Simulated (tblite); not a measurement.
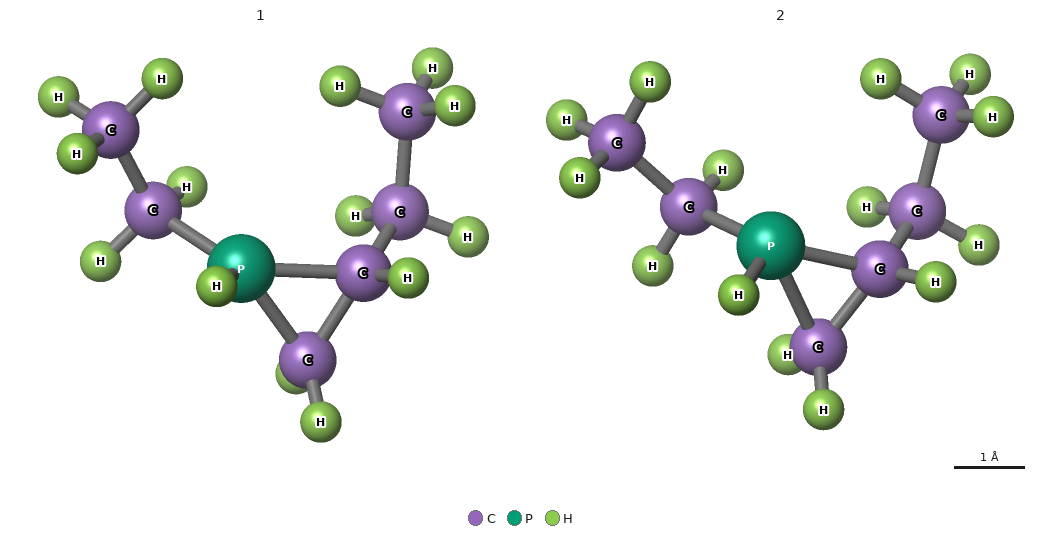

Two geometries of C$_{6}$H$_{14}$P (charge +1), drawn at one scale. One is the start of a relaxation, the other its converged end. The picture is a ball-and-stick view, seen at a tilt.

Theory: GFN2-xTB geometry optimisation, gas phase (tblite 0.8.0). 

Which one is relaxed?

Structure 1 is the relaxed one. After 125 geometry steps the energy has fallen by 11.1 kcal/mol. The largest move after the best rigid fit is that of an H atom, 0.50 Å. Largest moves by element: H 0.50 Å, P 0.47 Å, C 0.28 Å. Among the contacts that change: C–P 1.907 → 1.799 Å, C–C 1.465 → 1.535 Å, C–P 1.771 → 1.818 Å, C–P 1.791 → 1.828 Å. Bond angles that change, for instance: C–P–C 97.3° → 119.1°, C–P–H 98.3° → 112.8°, C–P–C 112.1° → 125.1°.

Time and hardware: the GFN2-xTB geometry optimisation behind this (21 atoms in its input) needed 0.96 s on one thread of Intel Xeon Platinum 8488C, with a peak memory of 0.18 GiB. The host was shared with other jobs.
